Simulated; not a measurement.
# TiW3: a trial structure relaxed, part 2 of 2

The task: take a trial cell of TiW3 to zero force and stress.

DFT PBE, scalar-relativistic, plane waves, PAW.

### 4 Another rough relaxation

The end of the coarse run is made exact in the group found at a tolerance of 0.06 Å and reduced to its primitive cell.

File input.yaml:

```yaml
crystal:
  lattice:
    - [-2.6344481115, 2.6344481115, 2.6344481115]
    - [2.6344481115, -2.6344481115, 2.6344481115]
    - [2.6344481115, 2.6344481115, -2.6344481115]
  atoms:
    - { symbol: Ti, position: [0.0, 0.0, 0.0] }
    - { symbol: W, position: [0.0, 0.5, 0.5] }
    - { symbol: W, position: [0.5, 0.0, 0.5] }
    - { symbol: W, position: [0.5, 0.5, 0.0] }
basis:
  ecutwfc: 420
kpoints:
  mp_grid: { grid: [6, 6, 6] }
hamiltonian:
  xc: pbe
scf:
  occupations: { method: gaussian, width: 0.1 }
  lower_state_search: "off"
output:
  forces: true
  stress: true
  eigenvalues: true
relax:
  adjacent_minimum: "off"
  f_tol: 0.04
  max_steps: 70
  cell: { stress_tol: 0.4 }
```

Run with:

```sh
> dft run input.yaml --threads 1 --pin off --max-ram 2560MiB --backend cpu --events-out ev --progress --plain --runs-dir out
```

Log, shortened:

```text
[...]
relax step   4: F+E_penalty+E_count = -33649.38114726 eV  Δ(F+E_penalty+E_count) = +1.054e-4 eV  max|allowed force component| = 1.632e-29 eV/Å  Δτ_max = 0.0000 Å  P = -0.004 GPa  Ω = 72.883 Å³  stress off target by 3.64e-3 GPa  SCF on the basis re-selected at this cell (its energy is not [...]
SCF converged after 7 iterations
Free energy (F): -33649.381147 eV
[...]
E sigma→0 (E₀):  -33649.371138 eV
Entropy (-TS):   -0.020018 eV (-5.005 meV/atom)
Fermi energy:    17.214142 eV
[...]
--- Forces (eV/Å), atoms counted from 1 ---
  atom   1  Ti    -0.00000000     0.00000000     0.00000000
  atom   2  W     -0.00000000    -0.00000000     0.00000000
  atom   3  W      0.00000000     0.00000000     0.00000000
  atom   4  W      0.00000000    -0.00000000     0.00000000
[...]
--- Stress (GPa, compression-positive) ---
       -0.003645       0.000000      -0.000000
       -0.000000      -0.003645       0.000000
       -0.000000      -0.000000      -0.003645
  P = ⅓ Tr σ = -0.0036 GPa (-0.036 kbar)
--- Band table (eV; the first three rows and the last of 16) ---
[...]
--- Relaxed structure (3 steps of the walk, 2 accepted, 1 SCFs on fresh bases) ---
  F+E_penalty+E_count = -33649.38114726 eV   max|allowed force component| = 1.632e-29 eV/Å   (the final SCF, on the basis selected at the relaxed cell)
  cell:  # Å, volume = 72.8830 Å³
    - [-2.6314117763480604, 2.6314117763480604, 2.6314117763480604]
    - [2.6314117763480604, -2.6314117763480604, 2.6314117763480604]
    - [2.6314117763480604, 2.6314117763480604, -2.6314117763480604]
  atoms:
    - { symbol: Ti, position: [3.108023104143966e-47, -1.495140919458671e-46, -1.629331332033132e-46] }
    - { symbol: W, position: [7.684467134619725e-36, 0.5, 0.5] }
    - { symbol: W, position: [0.5, 2.9777310146563703e-35, 0.5] }
    - { symbol: W, position: [0.5, 0.5, 3.025758934250576e-35] }
```

It took 9.3 s on 1 thread of Arm Neoverse V1, shared host; peak memory 0.36 GiB.

### 5 Spin check on a coarse mesh

File input.yaml:

```yaml
crystal:
  lattice:
    - [-2.6314117763, 2.6314117763, 2.6314117763]
    - [2.6314117763, -2.6314117763, 2.6314117763]
    - [2.6314117763, 2.6314117763, -2.6314117763]
  atoms:
    - { symbol: Ti, position: [0.0, 0.0, 0.0], spin: 1.0 }
    - { symbol: W, position: [0.0, 0.5, 0.5] }
    - { symbol: W, position: [0.5, 0.0, 0.5] }
    - { symbol: W, position: [0.5, 0.5, 0.0] }
basis:
  ecutwfc: 420
kpoints:
  mp_grid: { grid: [6, 6, 6] }
hamiltonian:
  xc: pbe
scf:
  occupations: { method: gaussian, width: 0.1 }
  lower_state_search: "off"
output:
  forces: true
  stress: true
  eigenvalues: true
  populations: true
magnetization:
  spin_polarized: true
```

Run with:

```sh
> dft run input.yaml --threads 1 --pin off --max-ram 2560MiB --backend cpu --events-out ev --progress --plain --runs-dir out
```

Log, shortened:

```text
[...]
SCF converged after 14 iterations
Magnetization: 0.0000 μB (27.0000 up, 27.0000 down)
Absolute magnetization: 0.0000 μB (∫|ρ↑−ρ↓|, with the PAW one-centre terms)
Spin contamination: 0.0000 ħ² per cell (⟨S²⟩ above its minimum at these occupations)
Per-site moments (μB) at R_I (Å): [(5.638609184323727e-7, 1.08545735772375), (1.4069739862749656e-6, 1.08545735772375), (1.4069739861708295e-6, 1.08545735772375), (1.406973986226351e-6, 1.08545735772375)]
Free energy (F): -33649.381147 eV
[...]
E sigma→0 (E₀):  -33649.371138 eV
Entropy (-TS):   -0.020018 eV (-5.005 meV/atom)
Fermi energy:    17.214142 eV
[...]
--- Forces (eV/Å), atoms counted from 1 ---
  atom   1  Ti    -0.00000000     0.00000000    -0.00000000
  atom   2  W     -0.00000000    -0.00000000     0.00000000
  atom   3  W      0.00000000     0.00000000    -0.00000000
  atom   4  W      0.00000000     0.00000000     0.00000000
[...]
--- Stress (GPa, compression-positive) ---
       -0.003647      -0.000000      -0.000000
        0.000000      -0.003647       0.000000
       -0.000000       0.000000      -0.003647
  P = ⅓ Tr σ = -0.0036 GPa (-0.036 kbar)
--- Band table (eV; the first three rows and the last of 32) ---
[...]
--- Löwdin populations: 4 sites ---
  site symbol       q [e]    m [muB]
     0     Ti     11.7264     0.0000
     1      W     13.9548     0.0000
     2      W     13.9548     0.0000
     3      W     13.9548     0.0000
  spilling = 0.007580 (of n_electrons = 54.000000)
```

It took 8.2 s on 1 thread of Arm Neoverse V1, shared host; peak memory 0.37 GiB.

Site by site:

```csv
atom,Löwdin electrons
Ti1,11.73
W2,13.95
W3,13.95
W4,13.95
```

The Löwdin counts miss 0.41 of the 54 electrons, which the atomic orbitals do not span, so they are no charges.

The same cell is solved with trial moments on Ti. The largest site moment that stays is 0.00 μB and the cell's total 0.00 μB. The workflow keeps spin only above 0.25 μB on a site, so the next run goes without spin.

### 6 Relaxation on the finer mesh

The end of the coarse run is made exact in the group found at a tolerance of 0.06 Å and reduced to its primitive cell.

File input.yaml:

```yaml
crystal:
  lattice:
    - [-2.6314117763, 2.6314117763, 2.6314117763]
    - [2.6314117763, -2.6314117763, 2.6314117763]
    - [2.6314117763, 2.6314117763, -2.6314117763]
  atoms:
    - { symbol: Ti, position: [0.0, 0.0, 0.0] }
    - { symbol: W, position: [0.0, 0.5, 0.5] }
    - { symbol: W, position: [0.5, 0.0, 0.5] }
    - { symbol: W, position: [0.5, 0.5, 0.0] }
basis:
  ecutwfc: 420
kpoints:
  mp_grid: { grid: [12, 12, 12] }
hamiltonian:
  xc: pbe
scf:
  occupations: { method: gaussian, width: 0.1 }
output:
  forces: true
  stress: true
  eigenvalues: true
  write_density: true
  write_potential: true
  elf: true
  volumetric_format: npy
relax:
  adjacent_minimum: "off"
  f_tol: 0.01
  max_steps: 80
  cell: { stress_tol: 0.05 }
```

Run with:

```sh
> dft run input.yaml --threads 1 --pin off --max-ram 2560MiB --backend cpu --events-out ev --progress --plain --runs-dir out
```

Log, shortened:

```text
Warning: RAYON_NUM_THREADS=1 ignored (pool sized by the plan → 1); use --threads N
[...]
[... 4 set-up lines as earlier in the session ...]
[...]
Crystal: 4 atoms, lattice volume = 72.883 Å³
Basis set: ecut = 420 eV, 1433 PW (Γ), exchange–correlation on 64×64×64 points (8 copies of the dense FFT grid, shifted against one another)
Bands: 33, of which v1, the nominal top of the filled ones, is band 27 counted from 1 (26 counted from 0)
[... 1 set-up line as earlier in the session ...]
Space group: Im-3m (ITA 229), of the structure as read, at distance tolerance 4.2e-5 Å
k-points: 72 of 1728
[...]
SCF iter   1: F=—  HF=-33649.429714 eV  |F-HF|=—  |Δ(HF+E_count)|=         —  Δρ=5.09e-3  dr2=1.76e-2  ethr=1.77e-3  ⟨swp⟩=4.2  Hψ=9304  notcnv=0
[...]
       -0.003283      -0.000000      -0.000000
        0.000000      -0.003283      -0.000000
       -0.000000       0.000000      -0.003283
  P = ⅓ Tr σ = -0.0033 GPa (-0.033 kbar)
--- Band table (eV; the first three rows and the last of 72) ---
[...]
--- Relaxed structure (3 steps of the walk, 2 accepted, 1 SCFs on fresh bases) ---
  F+E_penalty+E_count = -33649.42811645 eV   max|allowed force component| = 7.663e-29 eV/Å   (the final SCF, on the basis selected at the relaxed cell)
  cell:  # Å, volume = 72.6536 Å³
    - [-2.628648271579597, 2.628648271579597, 2.628648271579597]
    - [2.628648271579597, -2.628648271579597, 2.628648271579597]
    - [2.628648271579597, 2.628648271579597, -2.628648271579597]
  atoms:
    - { symbol: Ti, position: [3.4388050870592805e-47, -3.2323034331230802e-46, -3.080406623669485e-46] }
    - { symbol: W, position: [-4.2309002092010325e-35, 0.49999999999999994, 0.49999999999999994] }
    - { symbol: W, position: [0.49999999999999994, -2.3077637504727881e-35, 0.49999999999999994] }
    - { symbol: W, position: [0.49999999999999994, 0.49999999999999994, -3.8462729174638223e-35] }
```

It took 39 s on 1 thread of Arm Neoverse V1, shared host; peak memory 0.45 GiB.

The steps of the relaxation:

| step | E - E(step 1) (eV/cell) | largest force component (eV/Å) | pressure (GPa) | volume (Å³) |
| --- | --- | --- | --- | --- |
| 1 | 0.0000 | 0.0000 | -0.57 | 72.88 |
| 2 | 0.0002 | 0.0000 | 0.79 | 72.34 |
| 3 | -0.0005 | 0.0000 | 0.00 | 72.65 |
| 4 | -0.0004 | 0.0000 | 0.00 | 72.65 |

Step 1 is the start. Step 4 repeats the geometry before it on a plane-wave basis chosen anew for that cell, so its energy need not be comparable with the rows above. Step 2 was tried and not accepted.

Lengths and angles in the start's conventional setting:

|  | before | after | change |
| --- | --- | --- | --- |
| a (Å) | 5.263 | 5.257 | -0.1 % |
| b (Å) | 5.263 | 5.257 | -0.1 % |
| c (Å) | 5.263 | 5.257 | -0.1 % |
| volume (Å³/atom) | 18.22 | 18.16 | -0.3 % |
| shortest distance (Å) | 2.631 | 2.629 | -0.1 % |
| space group (0.01 Å) | Im-3m | Im-3m | same |

Forces and stress were held to the start's 48 operations: a distortion of lower symmetry was not tested.

The maps below are laid out on this run's own conventional cell (a, b, c = 5.257, 5.257, 5.257 Å).

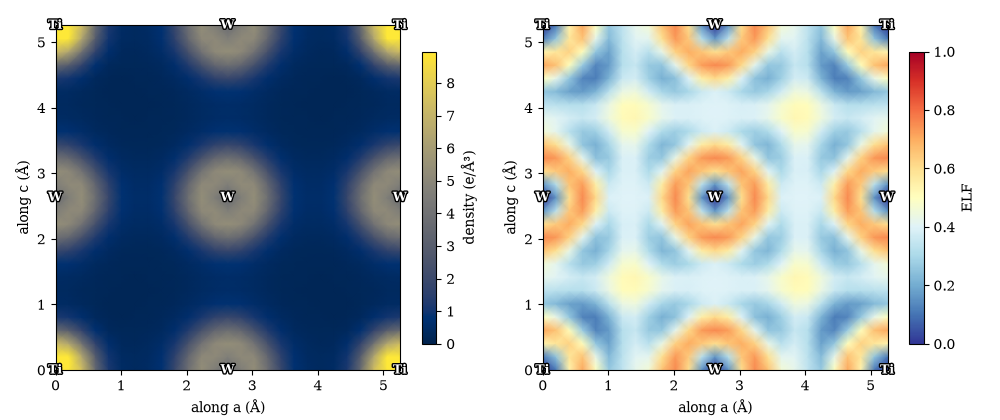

Density (left) and ELF (right) in a lattice plane of the grid's cell (edges 5.26 and 5.26 Å, at 0.000 of the third edge), which holds Ti and W. Only atoms in the plane are labelled; the density scale stops at 8.96 e/Å³. Both are smooth fields of the valence electrons: close to the nuclei they are not physical.

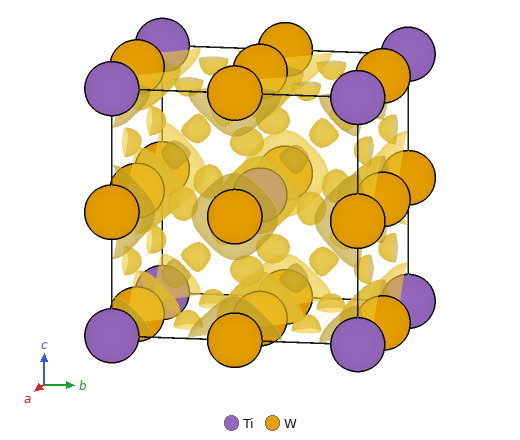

Surface of ELF = 0.47, drawn in one cell.

Maxima of ELF outside the ion cores: 0.53 between the atoms, 1.7 Å from W.

### 7 Changed: xc pbesol, ecutwfc left out

File input.yaml:

```yaml
crystal:
  lattice:
    - [-2.6286482716, 2.6286482716, 2.6286482716]
    - [2.6286482716, -2.6286482716, 2.6286482716]
    - [2.6286482716, 2.6286482716, -2.6286482716]
  atoms:
    - { symbol: Ti, position: [0.0, 0.0, 0.0] }
    - { symbol: W, position: [0.0, 0.5, 0.5] }
    - { symbol: W, position: [0.5, 0.0, 0.5] }
    - { symbol: W, position: [0.5, 0.5, 0.0] }
kpoints:
  mp_grid: { grid: [12, 12, 12] }
hamiltonian:
  xc: pbesol
scf:
  occupations: { method: gaussian, width: 0.1 }
output:
  forces: true
  eigenvalues: true
  stress: true
```

Run with:

```sh
> dft run input.yaml --threads 1 --pin off --max-ram 2560MiB --backend cpu --events-out ev --progress --plain --runs-dir out
```

Log, shortened:

```text
Warning: RAYON_NUM_THREADS=1 ignored (pool sized by the plan → 1); use --threads N
[...]
[... 3 set-up lines as earlier in the session ...]
Functional definition: PBEsol
[...]
Crystal: 4 atoms, lattice volume = 72.654 Å³
Basis set: ecut = 420 eV, 1433 PW (Γ), exchange–correlation on 64×64×64 points (8 copies of the dense FFT grid, shifted against one another)
Bands: 33, of which v1, the nominal top of the filled ones, is band 27 counted from 1 (26 counted from 0)
[... 2 set-up lines as earlier in the session ...]
k-points: 72 of 1728
[...]
SCF iter   1: F=—  HF=-33238.687260 eV  |F-HF|=—  |Δ(HF+E_count)|=         —  Δρ=6.33e-3  dr2=2.22e-2  ethr=1.77e-3  ⟨swp⟩=4.2  Hψ=9314  notcnv=0
[...]
SCF iter   6: F=-33238.681445 eV  HF=-33238.681445 eV  |F-HF|=1.05e-9  |Δ(HF+E_count)|=   2.06e-9  Δρ=3.37e-6  dr2=6.15e-9  ethr=1.85e-10  ⟨swp⟩=7.8  Hψ=8866  notcnv=0
[...]
SCF converged after 6 iterations
Free energy (F): -33238.681445 eV
[...]
E sigma→0 (E₀):  -33238.676083 eV
Entropy (-TS):   -0.010722 eV (-2.681 meV/atom)
Fermi energy:    17.078518 eV
[...]
--- Forces (eV/Å), atoms counted from 1 ---
  atom   1  Ti    -0.00000000    -0.00000000     0.00000000
  atom   2  W      0.00000000    -0.00000000    -0.00000000
  atom   3  W      0.00000000     0.00000000     0.00000000
  atom   4  W      0.00000000    -0.00000000    -0.00000000
[...]
--- Stress (GPa, compression-positive) ---
       -6.342507      -0.000000       0.000000
        0.000000      -6.342507       0.000000
        0.000000      -0.000000      -6.342507
  P = ⅓ Tr σ = -6.3425 GPa (-63.425 kbar)
--- Band table (eV; the first three rows and the last of 72) ---
[...]
```

It took 7.5 s on 1 thread of Arm Neoverse V1, shared host; peak memory 0.41 GiB.

| run | ending | energy change | pressure (GPa) | gap (eV) | force (eV/Å) | cycles | time |
| --- | --- | --- | --- | --- | --- | --- | --- |
| step 6 | converged | - | 0.0 | 0.00 | 0.00 | - | 39 s |
| variant | converged | not comparable | -6.3 | 0.00 | 0.00 | 6 | 7.5 s |

After a change of functional the difference of the totals has no physical meaning; the pressure goes from 0.0 to -6.3 GPa. At this fixed cell a lower pressure means that this functional prefers a smaller volume than the reference.

### 8 Outcome

The summary covers parts 1 to 2. Changes of volume or cell count from the first structure of part 1.

| quantity | value |
| --- | --- |
| symmetry at the end (tolerance 0.05 Å) | space group Im-3m (No. 229) |
| conventional cell | a = 5.257 Å, b = 5.257 Å, c = 5.257 Å, α = 90.00°, β = 90.00°, γ = 90.00° |
| volume | 18.16 Å³/atom |
| energy over the elements | +1.18 eV/atom |
| gap on the mesh | none (metal) |

What this shows: The space group Im-3m (No. 229) is kept, and the volume per atom shrinks by 9.5 % from the first guess. With a positive formation energy it can't be a ground state. No finished test with a distortion of lower symmetry is shown, so the end may be a saddle point. Spin-orbit coupling is left out for W. Other magnetic orders were not searched.
